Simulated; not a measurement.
# TbBeC: a trial structure relaxed

Where does this trial cell of TbBeC go when cell and atoms are let free?

Program: an electronic-structure code. Level of theory: DFT PBE, scalar-relativistic, plane waves, PAW; 4f electrons in the core of a trivalent norm-conserving potential. These are calculated values, not measurements.

## (1) The structure to begin with

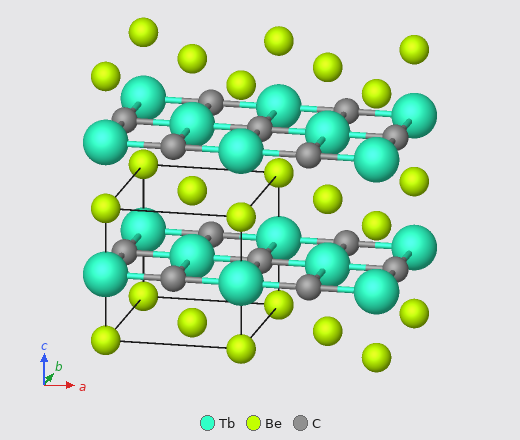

The starting structure, seen slightly off an axis (terbium teal, beryllium green, carbon grey). 2×1×2 cells are drawn. Atoms on the faces are drawn again on the opposite ones. The cell drawn here is the conventional one.

Coordinates:

```cif
data_structure
_symmetry_space_group_name_H-M 'Cmmm'
_symmetry_Int_Tables_number 65
_cell_length_a 4.4150
_cell_length_b 5.2664
_cell_length_c 4.3536
_cell_angle_alpha 90.000
_cell_angle_beta 90.000
_cell_angle_gamma 90.000
_cell_volume 101.23
loop_
_atom_site_label
_atom_site_type_symbol
_atom_site_symmetry_multiplicity
_atom_site_Wyckoff_symbol
_atom_site_fract_x
_atom_site_fract_y
_atom_site_fract_z
_atom_site_occupancy
Tb1 Tb 2 d 0.00000 0.00000 0.50000 1
Be1 Be 2 a 0.00000 0.00000 0.00000 1
C1 C 2 c 0.50000 0.00000 0.50000 1
```

Recipe of the guess: random cell by space group and Wyckoff sites (Cmmm, No. 65). The dimensions are guesses.

## (2) Probe: one point on a coarse mesh

Contents of input.yaml:

```yaml
crystal:
  lattice:
    - [2.20750583, -2.63321899, 0.0]
    - [2.20750583, 2.63321899, 0.0]
    - [0.0, 0.0, 4.35355]
  atoms:
    - { symbol: Tb, position: [0.0, 0.0, 0.5] }
    - { symbol: Be, position: [0.0, 0.0, 0.0] }
    - { symbol: C, position: [0.5, 0.5, 0.5] }
basis:
  ecutwfc: 690
kpoints:
  mp_grid: { grid: [6, 6, 4] }
hamiltonian:
  xc: pbe
  pseudopotentials:
    kind: paw
    paw: { Tb: "pseudopotentials/pbe/nc/lanthanide_3plus/Tb.nc.paw" }
scf:
  occupations: { method: gaussian, width: 0.1 }
  lower_state_search: "off"
output:
  forces: true
  stress: true
  eigenvalues: true
```

Started as:

```bash
$ dft run input.yaml --threads 1 --pin off --max-ram 2560MiB --backend cpu --events-out ev --progress --plain --runs-dir out
```

Output, cut to the lines that bear on the results:

```text
Warning: RAYON_NUM_THREADS=1 ignored (pool sized by the plan → 1); use --threads N
Tb: read from a norm-conserving record beside PAW files; such a site has no one-centre terms, and under a hybrid no exact exchange with its core (scaled_semilocal), whatever hamiltonian.pseudopotentials.frozen_core_exchange says
[...]
Pseudopotentials: kind: paw
Pseudopotential: Tb, nc, valence charge 11, recommended cutoff 680.284656 eV (normal), <dir>
Pseudopotential: Be, paw, valence charge 2, recommended cutoff 420 eV (normal), Be.paw
Pseudopotential: C, paw, valence charge 4, recommended cutoff 420 eV (normal), C.paw
Functional definition: PBE
[...]
Crystal: 3 atoms, lattice volume = 50.613 Å³
Basis set: ecut = 690 eV, 2073 PW (Γ), exchange–correlation on 60×60×80 points (8 copies of the dense FFT grid, shifted against one another)
Bands: 13, of which v1, the nominal top of the filled ones, is band 9 counted from 1 (8 counted from 0)
Symmetry: 8 space group operations
Space group: Cmmm (ITA 65), of the structure as read, at distance tolerance 3.7e-5 Å
k-points: 39 of 144
[...]
SCF iter   1: F=—  HF=-1498.487765 eV  |F-HF|=—  |Δ(HF+E_count)|=         —  Δρ=6.74e-2  dr2=4.57e0  ethr=3.10e-3  ⟨swp⟩=5.9  Hψ=3418  notcnv=0
[...]
SCF iter   9: F=-1497.726290 eV  HF=-1497.726290 eV  |F-HF|=7.07e-10  |Δ(HF+E_count)|=   4.14e-8  Δρ=2.53e-6  dr2=2.07e-9  ethr=4.05e-10  ⟨swp⟩=3.4  Hψ=1952  notcnv=0
[...]
SCF converged after 9 iterations
Free energy (F): -1497.726290 eV
[...]
E sigma→0 (E₀):  -1497.721655 eV
Entropy (-TS):   -0.009270 eV (-3.090 meV/atom)
Fermi energy:    7.598911 eV
[...]
--- Forces (eV/Å), atoms counted from 1 ---
  atom   1  Tb     0.00000000     0.00000000     0.00000000
  atom   2  Be     0.00000000     0.00000000     0.00000000
  atom   3  C     -0.00000000     0.00000000     0.00000000
[...]
--- Stress (GPa, compression-positive) ---
        2.010928       0.000000       0.000000
        0.000000      -9.110194       0.000000
        0.000000       0.000000      49.083614
  P = ⅓ Tr σ = 13.9948 GPa (139.948 kbar)
--- Band table (eV; the first three rows and the last of 39) ---
  k-point 0: bands = ["-36.2982", "-13.8153", "-13.1902", "-12.7206", "-2.0692", "3.8901", "7.4439", "8.3834", "8.8085", "9.5328", "12.0686", "12.1318", "12.8784"]
[...]
```

It took 3.1 s on 1 thread of Arm Neoverse V2, shared host; peak memory 0.32 GiB.

Read-out: pressure 14.0 GPa, largest force 0.00 eV/Å, gap on this mesh none (metal). A guess like this is first relaxed loosely on the coarse mesh.

## (3) Rough relaxation on the coarse mesh

input.yaml, as its differences from that of step 2:

```diff
@@ -25 +25,6 @@
   eigenvalues: true
+relax:
+  adjacent_minimum: "off"
+  f_tol: 0.04
+  max_steps: 70
+  cell: { stress_tol: 0.4 }
```

Started as:

```bash
$ dft run input.yaml --threads 1 --pin off --max-ram 2560MiB --backend cpu --events-out ev --progress --plain --runs-dir out
```

Output:

```text
Warning: RAYON_NUM_THREADS=1 ignored (pool sized by the plan → 1); use --threads N
Tb: read from a norm-conserving record beside PAW files; such a site has no one-centre terms, and under a hybrid no exact exchange with its core (scaled_semilocal), whatever hamiltonian.pseudopotentials.frozen_core_exchange says
Engine: dft, aarch64-unknown-linux-gnu
[... 5 set-up lines as earlier in the session ...]
  parameter kappa = 0.804
  parameter beta = 0.06672455060314922
  exchange = pbe_x(kappa = kappa, mu = beta*pi^2/3)
  correlation = pbe_c(beta = beta)
Crystal: 3 atoms, lattice volume = 50.613 Å³
Basis set: ecut = 690 eV, 2073 PW (Γ), exchange–correlation on 60×60×80 points (8 copies of the dense FFT grid, shifted against one another)
Bands: 13, of which v1, the nominal top of the filled ones, is band 9 counted from 1 (8 counted from 0)
[... 2 set-up lines as earlier in the session ...]
k-points: 39 of 144
Non-local potential: Tb, projectors of the file, l = 0: 2, l = 1: 2, l = 2: 2, l = 3: 1
Non-local potential: Be, projectors of the file, l = 0: 2, l = 1: 2, l = 2: 1
Non-local potential: C, projectors of the file, l = 0: 2, l = 1: 2, l = 2: 1
PAW form: soft (Blöchl's): semilocal exchange-correlation on the pseudo side does not see the compensation charge
PAW one-centre angular grid: Be, 110 points (default); XC on 64 Gauss nodes
PAW one-centre angular grid: C, 110 points (default); XC on 64 Gauss nodes
Initial density: superposition of atomic densities (chi_scale 0.1, normalization cell, long waves kept (reshape's long-wave potential 0.05 eV rms))
Initial wavefunctions: pseudopotential atomic-orbital guess
Functional: x = pbe(κ = 0.804, μ = 0.2195149727645171), c = pbe(β = 0.06672455060314922)
SCF iter   1: F=—  HF=-1498.487765 eV  |F-HF|=—  |Δ(HF+E_count)|=         —  Δρ=6.74e-2  dr2=4.57e0  ethr=3.10e-3  ⟨swp⟩=5.9  Hψ=3418  notcnv=0
preconditioner: auto → none  [metal: Δε(μ)=0.028 eV  Ē_g=6.571 eV  σ=0.100 eV  W_gap=0.16  n_scr=6 (ndim 8)  ℏωp=15.7 eV  f_vac=0.000  D(μ)=1.88/eV (n_scr^D=16)  sad-step TF]
SCF iter   2: F=—  HF=-1498.187969 eV  |F-HF|=—  |Δ(HF+E_count)|=   3.00e-1  Δρ=5.03e-2  dr2=2.57e0  ethr=3.10e-3  ⟨swp⟩=1.2  Hψ=826  notcnv=0
SCF iter   3: F=—  HF=-1497.797491 eV  |F-HF|=—  |Δ(HF+E_count)|=   3.90e-1  Δρ=2.03e-2  dr2=4.29e-1  ethr=3.10e-3  ⟨swp⟩=2.1  Hψ=852  notcnv=0
SCF iter   4: F=—  HF=-1497.726301 eV  |F-HF|=—  |Δ(HF+E_count)|=   7.12e-2  Δρ=4.15e-3  dr2=8.09e-3  ethr=2.53e-3  ⟨swp⟩=2.0  Hψ=952  notcnv=0  defer=8
SCF iter   5: F=—  HF=-1497.726550 eV  |F-HF|=—  |Δ(HF+E_count)|=   2.49e-4  Δρ=1.26e-3  dr2=1.10e-3  ethr=4.76e-5  ⟨swp⟩=2.9  Hψ=865  notcnv=0  defer=9
SCF iter   6: F=—  HF=-1497.726319 eV  |F-HF|=—  |Δ(HF+E_count)|=   2.31e-4  Δρ=4.98e-4  dr2=2.03e-4  ethr=6.45e-6  ⟨swp⟩=3.0  Hψ=850  notcnv=0  defer=9
SCF iter   7: F=—  HF=-1497.726284 eV  |F-HF|=—  |Δ(HF+E_count)|=   3.45e-5  Δρ=7.62e-5  dr2=3.32e-6  ethr=1.19e-6  ⟨swp⟩=2.3  Hψ=627  notcnv=0  defer=9
SCF iter   8: F=—  HF=-1497.726290 eV  |F-HF|=—  |Δ(HF+E_count)|=   5.32e-6  Δρ=1.53e-5  dr2=6.89e-8  ethr=5.88e-10  ⟨swp⟩=6.6  Hψ=3014  notcnv=0
SCF iter   9: F=-1497.726290 eV  HF=-1497.726290 eV  |F-HF|=7.07e-10  |Δ(HF+E_count)|=   4.14e-8  Δρ=2.53e-6  dr2=2.07e-9  ethr=4.05e-10  ⟨swp⟩=3.4  Hψ=1952  notcnv=0
SCF 1 converged in 9 iterations: F = -1497.726290 eV  dr2 = 2.07e-9
relax step   1: F+E_penalty+E_count = -1497.72628977 eV  Δ(F+E_penalty+E_count) = +0.000e0 eV  max|allowed force component| = 9.286e-31 eV/Å  Δτ_max = 0.0000 Å  P = +13.995 GPa  Ω = 50.613 Å³  (9 SCF iters, dr2 threshold 1.00e-7 eV, accepted)
Crystal: 3 atoms, lattice volume = 52.552 Å³
Basis set: ecut = 690 eV, 2153 PW (Γ), exchange–correlation on 60×60×80 points (8 copies of the dense FFT grid, shifted against one another)
Initial density: handed on by an earlier stage of this run
Initial wavefunctions: those handed on with the density
iter 1 solved again at ethr=3.77e-4 eV; its pass at ethr=3.10e-3 eV (dr2=6.40e-2 eV) is discarded
SCF iter   1: F=—  HF=-1498.421028 eV  |F-HF|=—  |Δ(HF+E_count)|=         —  Δρ=9.49e-3  dr2=6.51e-2  ethr=3.77e-4  ⟨swp⟩=1.6  Hψ=4480  notcnv=0
preconditioner: auto → none  [metal: Δε(μ)=0.082 eV  Ē_g=6.186 eV  σ=0.100 eV  W_gap=0.41  n_scr=6 (ndim 8)  ℏωp=15.4 eV  f_vac=0.000  D(μ)=1.54/eV (n_scr^D=6)]
SCF iter   2: F=—  HF=-1498.408551 eV  |F-HF|=—  |Δ(HF+E_count)|=   1.25e-2  Δρ=2.77e-3  dr2=2.96e-3  ethr=3.77e-4  ⟨swp⟩=1.3  Hψ=523  notcnv=0
SCF iter   3: F=—  HF=-1498.408152 eV  |F-HF|=—  |Δ(HF+E_count)|=   4.00e-4  Δρ=1.12e-3  dr2=4.11e-4  ethr=1.74e-5  ⟨swp⟩=2.6  Hψ=793  notcnv=0
SCF iter   4: F=—  HF=-1498.408158 eV  |F-HF|=—  |Δ(HF+E_count)|=   6.35e-6  Δρ=1.25e-4  dr2=1.04e-5  ethr=2.42e-6  ⟨swp⟩=2.5  Hψ=758  notcnv=0
SCF iter   5: F=—  HF=-1498.408173 eV  |F-HF|=—  |Δ(HF+E_count)|=   1.45e-5  Δρ=4.75e-5  dr2=5.98e-7  ethr=6.12e-8  ⟨swp⟩=3.1  Hψ=876  notcnv=0
SCF iter   6: F=-1498.408173 eV  HF=-1498.408173 eV  |F-HF|=1.22e-8  |Δ(HF+E_count)|=   4.98e-7  Δρ=8.81e-6  dr2=2.78e-8  ethr=1.76e-9  ⟨swp⟩=7.0  Hψ=2774  notcnv=0
SCF 2 converged in 6 iterations: F = -1498.408173 eV  dr2 = 2.78e-8
relax step   2: F+E_penalty+E_count = -1498.40817328 eV  Δ(F+E_penalty+E_count) = -6.819e-1 eV  max|allowed force component| = 1.060e-30 eV/Å  Δτ_max = 0.0000 Å  P = +10.690 GPa  Ω = 52.552 Å³  energy of the carried Pulay correction = -8.501e-5 eV  (6 SCF iters, dr2 threshold 3.00e-7 eV, accepted)
Crystal: 3 atoms, lattice volume = 54.687 Å³
Basis set: ecut = 690 eV, 2255 PW (Γ), exchange–correlation on 60×60×80 points (8 copies of the dense FFT grid, shifted against one another)
iter 1 solved again at ethr=2.29e-4 eV; its pass at ethr=3.10e-3 eV (dr2=3.89e-2 eV) is discarded
SCF iter   1: F=—  HF=-1498.902723 eV  |F-HF|=—  |Δ(HF+E_count)|=         —  Δρ=7.95e-3  dr2=3.95e-2  ethr=2.29e-4  ⟨swp⟩=1.8  Hψ=4455  notcnv=0
preconditioner: auto → none  [metal: Δε(μ)=0.012 eV  Ē_g=6.079 eV  σ=0.100 eV  W_gap=0.07  n_scr=6 (ndim 8)  ℏωp=15.1 eV  f_vac=0.000  D(μ)=1.98/eV (n_scr^D=16)]
SCF iter   2: F=—  HF=-1498.894875 eV  |F-HF|=—  |Δ(HF+E_count)|=   7.85e-3  Δρ=2.74e-3  dr2=3.40e-3  ethr=2.29e-4  ⟨swp⟩=1.8  Hψ=594  notcnv=0
SCF iter   3: F=—  HF=-1498.894345 eV  |F-HF|=—  |Δ(HF+E_count)|=   5.29e-4  Δρ=9.36e-4  dr2=3.50e-4  ethr=2.00e-5  ⟨swp⟩=2.6  Hψ=760  notcnv=0
SCF iter   4: F=—  HF=-1498.894328 eV  |F-HF|=—  |Δ(HF+E_count)|=   1.77e-5  Δρ=1.29e-4  dr2=1.01e-5  ethr=2.06e-6  ⟨swp⟩=2.5  Hψ=700  notcnv=0
SCF iter   5: F=—  HF=-1498.894332 eV  |F-HF|=—  |Δ(HF+E_count)|=   3.90e-6  Δρ=4.99e-5  dr2=6.64e-7  ethr=5.92e-8  ⟨swp⟩=2.5  Hψ=764  notcnv=0
SCF iter   6: F=-1498.894332 eV  HF=-1498.894332 eV  |F-HF|=1.20e-8  |Δ(HF+E_count)|=   5.71e-7  Δρ=6.77e-6  dr2=1.44e-8  ethr=1.76e-9  ⟨swp⟩=6.8  Hψ=2746  notcnv=0
SCF 3 converged in 6 iterations: F = -1498.894332 eV  dr2 = 1.44e-8
relax step   3: F+E_penalty+E_count = -1498.89433225 eV  Δ(F+E_penalty+E_count) = -4.862e-1 eV  max|allowed force component| = 2.100e-30 eV/Å  Δτ_max = 0.0000 Å  P = +7.915 GPa  Ω = 54.687 Å³  energy of the carried Pulay correction = -1.753e-4 eV  (6 SCF iters, dr2 threshold 3.00e-7 eV, accepted)
[... from here on, the SCF cycles and remarks between the steps are left out ...]
relax step   4: F+E_penalty+E_count = -1499.23517499 eV  Δ(F+E_penalty+E_count) = -3.408e-1 eV  max|allowed force component| = 1.113e-30 eV/Å  Δτ_max = 0.0000 Å  P = +5.821 GPa  Ω = 56.918 Å³  energy of the carried Pulay correction = -2.657e-4 eV  (6 SCF iters, dr2 threshold 3.00e-7 eV, accepted)
relax step   5: F+E_penalty+E_count = -1499.46563140 eV  Δ(F+E_penalty+E_count) = -2.305e-1 eV  max|allowed force component| = 9.244e-31 eV/Å  Δτ_max = 0.0000 Å  P = +2.521 GPa  Ω = 60.346 Å³  energy of the carried Pulay correction = -4.012e-4 eV  (7 SCF iters, dr2 threshold 3.00e-7 eV, accepted)
relax step   6: F+E_penalty+E_count = -1499.59000841 eV  Δ(F+E_penalty+E_count) = -1.244e-1 eV  max|allowed force component| = 9.861e-31 eV/Å  Δτ_max = 0.0000 Å  P = +1.062 GPa  Ω = 62.620 Å³  energy of the carried Pulay correction = -4.830e-4 eV  (7 SCF iters, dr2 threshold 3.00e-7 eV, accepted)
relax step   7: F+E_penalty+E_count = -1499.63371306 eV  Δ(F+E_penalty+E_count) = -4.370e-2 eV  max|allowed force component| = 1.429e-28 eV/Å  Δτ_max = 0.0000 Å  P = +0.027 GPa  Ω = 64.760 Å³  energy of the carried Pulay correction = -5.563e-4 eV  (6 SCF iters, dr2 threshold 3.00e-7 eV, accepted)
relax step   8: F+E_penalty+E_count = -1499.63440103 eV  Δ(F+E_penalty+E_count) = -6.880e-4 eV  max|allowed force component| = 9.881e-31 eV/Å  Δτ_max = 0.0000 Å  P = +0.019 GPa  Ω = 64.938 Å³  energy of the carried Pulay correction = -5.620e-4 eV  (6 SCF iters, dr2 threshold 3.00e-7 eV, accepted)
relax step   9: F+E_penalty+E_count = -1499.69669710 eV  Δ(F+E_penalty+E_count) = -6.230e-2 eV  max|allowed force component| = 1.315e-31 eV/Å  Δτ_max = 0.0000 Å  P = +0.960 GPa  Ω = 64.938 Å³  stress off target by 2.30e0 GPa  SCF on the basis re-selected at this cell (its energy is not comparable with the rows above)  (6 SCF iters)
relax step  10: F+E_penalty+E_count = -1499.71018054 eV  Δ(F+E_penalty+E_count) = -1.348e-2 eV  max|allowed force component| = 1.643e-32 eV/Å  Δτ_max = 0.0000 Å  P = +0.212 GPa  Ω = 66.623 Å³  energy of the carried Pulay correction = -7.371e-5 eV  (6 SCF iters, dr2 threshold 3.00e-7 eV, accepted)
relax step  11: F+E_penalty+E_count = -1499.71138138 eV  Δ(F+E_penalty+E_count) = -1.201e-3 eV  max|allowed force component| = 1.050e-30 eV/Å  Δτ_max = 0.0000 Å  P = +0.006 GPa  Ω = 67.212 Å³  energy of the carried Pulay correction = -1.070e-4 eV  (6 SCF iters, dr2 threshold 3.00e-7 eV, accepted)
Basis set: ecut = 690 eV, 2791 PW (Γ), exchange–correlation on 60×60×108 points (8 copies of the dense FFT grid, shifted against one another)
iter 1 solved again at ethr=5.57e-7 eV; its pass at ethr=3.10e-3 eV (dr2=9.48e-5 eV) is discarded
SCF iter   1: F=—  HF=-1499.711539 eV  |F-HF|=—  |Δ(HF+E_count)|=         —  Δρ=3.13e-5  dr2=4.57e-8  ethr=5.57e-7  ⟨swp⟩=4.0  Hψ=4695  notcnv=0
eigensolver tolerance schedule: the retry pair's looser diagonalisation over-reported the residual by 2073.48 of it (diagonalisation noise at 0.59 of the residual, at the tolerance the schedule requests for it); recorded, not acted on — ethr = c·dr2/N_el stays at c = 1.0e-1
preconditioner: auto → Kerker (q_TF=auto, 2.170 Å⁻¹)  [metal: Δε(μ)=0.003 eV  Ē_g=5.637 eV  σ=0.100 eV  W_gap=0.02  n_scr=16 (ndim 8)  ℏωp=13.6 eV  f_vac=0.000  D(μ)=2.09/eV (n_scr^D=16)]
SCF iter   2: F=—  HF=-1499.711531 eV  |F-HF|=—  |Δ(HF+E_count)|=   8.31e-6  Δρ=1.60e-5  dr2=1.16e-8  ethr=2.69e-10  ⟨swp⟩=3.3  Hψ=1039  notcnv=0
iter 3 did not close the SCF: its close was put off for the readings that it lacked (scf_convergence_deferred on its scf_iter line)
SCF iter   3: F=-1499.711531 eV  HF=-1499.711531 eV  |F-HF|=1.68e-10  |Δ(HF+E_count)|=   8.36e-8  Δρ=1.34e-6  dr2=7.06e-10  ethr=6.85e-11  ⟨swp⟩=2.3  Hψ=831  notcnv=0
iter 4 did not close the SCF: its close was put off for the readings that it lacked (scf_convergence_deferred on its scf_iter line)
SCF iter   4: F=-1499.711531 eV  HF=-1499.711531 eV  |F-HF|=6.09e-11  |Δ(HF+E_count)|=  4.16e-10  Δρ=4.15e-7  dr2=1.14e-10  ethr=4.15e-12  ⟨swp⟩=2.2  Hψ=651  notcnv=0
iter 5 did not close the SCF: its close was put off for the readings that it lacked (scf_convergence_deferred on its scf_iter line)
SCF iter   5: F=-1499.711531 eV  HF=-1499.711531 eV  |F-HF|=4.32e-12  |Δ(HF+E_count)|=  9.78e-11  Δρ=1.49e-7  dr2=1.75e-11  ethr=1.00e-12  ⟨swp⟩=2.2  Hψ=645  notcnv=0
SCF iter   6: F=-1499.711531 eV  HF=-1499.711531 eV  |F-HF|=1.82e-12  |Δ(HF+E_count)|=  5.00e-12  Δρ=7.28e-8  dr2=3.51e-12  ethr=1.00e-12  ⟨swp⟩=2.6  Hψ=1601  notcnv=0
SCF 12 converged in 6 iterations: F = -1499.711531 eV  dr2 = 3.51e-12
relax step  12: F+E_penalty+E_count = -1499.71153059 eV  Δ(F+E_penalty+E_count) = -1.492e-4 eV  max|allowed force component| = 1.315e-31 eV/Å  Δτ_max = 0.0000 Å  P = +0.009 GPa  Ω = 67.212 Å³  stress off target by 6.11e-2 GPa  SCF on the basis re-selected at this cell (its energy is not comparable with the rows above)  (6 SCF iters)
basis re-selected at this cell: Δ(F+E_penalty+E_count) = -1.492e-4 eV, ΔP = +0.002 GPa vs the last step (what re-selecting the basis moved, of the pressure what is left beyond the Pulay correction that the steps carried, after the strain that the cell walked since its last selection, with what the two solves' SCF thresholds leave and, on support functions, any second-order correction that the steps lacked; it is no measure of the basis error at this ecutwfc). The dense FFT grid was sized anew with the basis: this SCF ran on 30×30×54 points, the steps before it on 30×30×50, so part of this shift can come from that change (see relax.cell in the input reference). This SCF's stress stands 6.11e-2 GPa from its target on what of the cell is left free (relax.cell.stress_tol is 4.00e-1 GPa) and its largest allowed force component is 1.31e-31 eV/Å (relax.f_tol is 4.00e-2 eV/Å): within both
SCF converged after 6 iterations
Free energy (F): -1499.711531 eV
Harris-Foulkes:  -1499.711531 eV  (|F-HF|=1.82e-12)
Internal energy: -1499.701088 eV  (E = F + TS)
E sigma→0 (E₀):  -1499.706309 eV
Entropy (-TS):   -0.010442 eV (-3.481 meV/atom)
Fermi energy:    4.983376 eV
--- Per-component energies (eV) ---
  E_band       = -156.400361
  E_kinetic    = 377.368979
  E_local      = -1130.981225  (includes V_loc(G=0)·N_el)
  E_nonlocal   = 65.963834
  E_hartree    = 404.669308
  E_xc         = -356.350922
  E_vxc        = -271.314003  (∫ρ·V_xc dr)
  E_paw        = -157.735218  (= ΣΔE_a)
  E_vpaw       = -6.776601  (= ΣTr[D̂ρ^β])
  E_aug_tail   = 0.000001  (compensation charges beyond the density's cutoff)
  E_ewald      = -702.635845
  E_smearing   = -0.010442  (= −TS)
  E_closure    = -0.000000  (closes the sum)
  Σ components = -1499.711531   (vs F -1499.711531, Δ=0.00e0)
--- Forces (eV/Å), atoms counted from 1 ---
  atom   1  Tb     0.00000000     0.00000000     0.00000000
  atom   2  Be     0.00000000     0.00000000     0.00000000
  atom   3  C      0.00000000     0.00000000     0.00000000
  max |Σ_I F_I| component: 1.97e-31 eV/Å
--- Stress (GPa, compression-positive) ---
        0.024204       0.000000       0.000000
        0.000000      -0.059377       0.000000
        0.000000       0.000000       0.061088
  P = ⅓ Tr σ = 0.0086 GPa (0.086 kbar)
--- Band table (eV; the first three rows and the last of 39) ---
  k-point 0: bands = ["-39.1899", "-16.2131", "-15.8485", "-15.5921", "-4.3947", "1.2271", "3.8692", "6.1321", "6.2282", "6.7178", "7.9417", "9.9932", "10.2359"]
  k-point 1: bands = ["-39.1899", "-16.2135", "-15.8485", "-15.5920", "-4.3804", "1.2658", "3.9985", "6.1416", "6.2347", "6.6957", "6.7270", "9.2983", "9.6490"]
  k-point 2: bands = ["-39.1899", "-16.2139", "-15.8484", "-15.5920", "-4.3660", "1.3067", "4.2078", "5.8403", "6.1513", "6.2414", "6.7369", "8.9897", "9.3415"]
  k-point 38: bands = ["-39.1034", "-16.3808", "-16.2536", "-16.0660", "-3.9220", "5.1473", "5.1594", "5.3704", "5.7104", "5.9297", "5.9906", "6.0911", "9.3632"]
--- Relaxed structure (10 steps of the walk, 10 accepted, 2 SCFs on fresh bases) ---
  F+E_penalty+E_count = -1499.71153059 eV   max|allowed force component| = 1.315e-31 eV/Å   (the final SCF, on the basis selected at the relaxed cell)
  cell:  # Å, volume = 67.2124 Å³
    - [2.2997749236208156, -2.4978799490069585, 0.0]
    - [2.2997749236208156, 2.4978799490069585, 0.0]
    - [0.0, 0.0, 5.8500916793825155]
  atoms:
    - { symbol: Tb, position: [-2.839993951175899e-38, -2.839993951175899e-38, 0.49999999999999994] }
    - { symbol: Be, position: [-2.839993951175899e-38, -2.839993951175899e-38, 0.0] }
    - { symbol: C, position: [0.5, 0.5, 0.49999999999999994] }
```

It took 38 s on 1 thread of Arm Neoverse V2, shared host; peak memory 0.37 GiB.

Step by step:

| step | E - E(step 1) (eV/cell) | largest force component (eV/Å) | pressure (GPa) | volume (Å³) |
| --- | --- | --- | --- | --- |
| 1 | 0.0000 | 0.0000 | 13.99 | 50.61 |
| 2 | -0.6819 | 0.0000 | 10.69 | 52.55 |
| 3 | -1.1680 | 0.0000 | 7.91 | 54.69 |
| 4 | -1.5089 | 0.0000 | 5.82 | 56.92 |
| 5 | -1.7393 | 0.0000 | 2.52 | 60.35 |
| 6 | -1.8637 | 0.0000 | 1.06 | 62.62 |
| 7 | -1.9074 | 0.0000 | 0.03 | 64.76 |
| 8 | -1.9081 | 0.0000 | 0.02 | 64.94 |
| 9 | -1.9704 | 0.0000 | 0.96 | 64.94 |
| 10 | -1.9839 | 0.0000 | 0.21 | 66.62 |
| 11 | -1.9851 | 0.0000 | 0.01 | 67.21 |
| 12 | -1.9852 | 0.0000 | 0.01 | 67.21 |

Step 1 is the start. Steps 9, 12 each repeat the geometry before them on a plane-wave basis chosen anew, so the energy can jump there without any move.

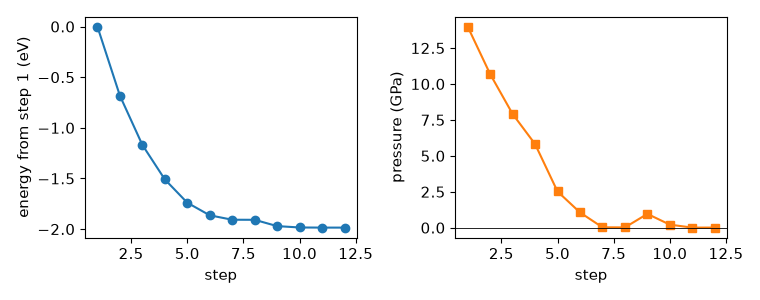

Energy and pressure along the relaxation.

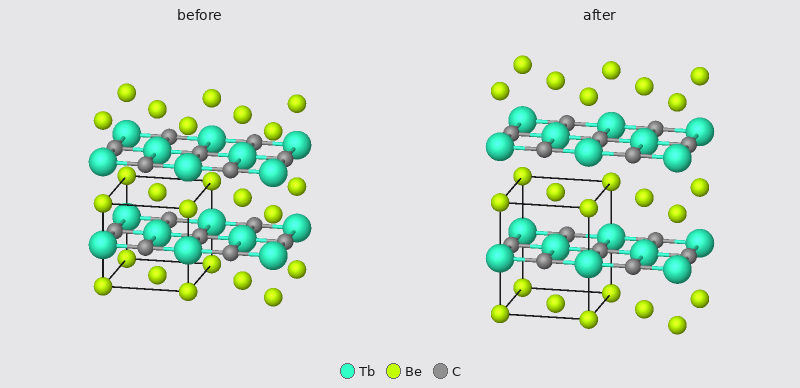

Before and after, at one scale.

Lengths and angles in the start's conventional setting:

|  | before | after | change |
| --- | --- | --- | --- |
| a (Å) | 4.415 | 4.600 | +4.2 % |
| b (Å) | 5.266 | 4.996 | -5.1 % |
| c (Å) | 4.354 | 5.850 | +34.4 % |
| volume (Å³/atom) | 16.87 | 22.40 | +32.8 % |
| shortest distance (Å) | 2.177 | 2.300 | +5.7 % |
| space group (0.01 Å) | Cmmm | Cmmm | same |

Forces and stress were held to the start's 8 operations: a distortion of lower symmetry was not tested.

[end of part 1 of 2]
